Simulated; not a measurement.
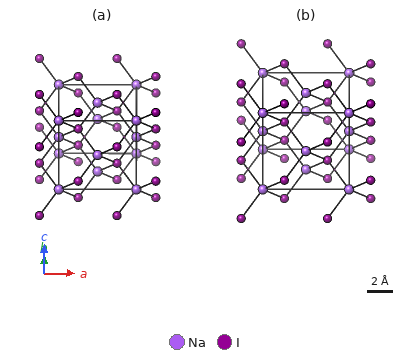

The structure of a crystal of NaI (a generated structure, set up in F-43m) before (left) and after (right) a relaxation, at one scale.

The picture is a ball-and-stick view of the conventional cell (4 times the calculation's cell), seen from a free direction. Lengths and directions refer to the drawn axes.

Case: cell and atoms relaxed from a first guess.

Level of theory: DFT, PBE, PAW with the program's default frozen-core files, scalar-relativistic.

Input
```yaml
crystal:
  lattice:
    - [0.0, 3.2195088072, 3.2195088072]
    - [3.2195088072, 0.0, 3.2195088072]
    - [3.2195088072, 3.2195088072, 0.0]
  atoms:
    - { symbol: Na, position: [0.0, 0.0, 0.0] }
    - { symbol: I, position: [0.25, 0.25, 0.25] }
kpoints:
  mp_grid: { grid: [10, 10, 10] }
scf:
  occupations: { method: fermi_dirac, width: 0.05 }
hamiltonian:
  xc: pbe
  pseudopotentials: { kind: paw }
output:
  forces: true
  stress: true
relax:
  f_tol: 0.005
  max_steps: 80
  cell: {}
```

Q: What changed between the two?

A: Over 6 accepted moves (8 points after the start) the energy falls by 205 meV per atom. All forces vanish by symmetry, so only the cell relaxes. The pressure goes from 7.03 to 0.00 GPa. The SCF was repeated twice at an unchanged geometry on a basis and grid sized afresh for the cell, which shifted the energy by 4.0 meV per atom at most. The atoms keep their places relative to the cell (all moves are under 0.005 Å). The drawn cell changes as follows: a = b = c 6.439 → 7.163 Å (+11.2 %); the volume changes by +37.7 %. Some distances before and after: Na1–I2 2.788 → 3.102 Å. The space group stays F-43m (No. 216).

Timing: the run behind this (2 atoms in its input) took 51 s of wall time on one thread (processor not recorded). The program was a development build.
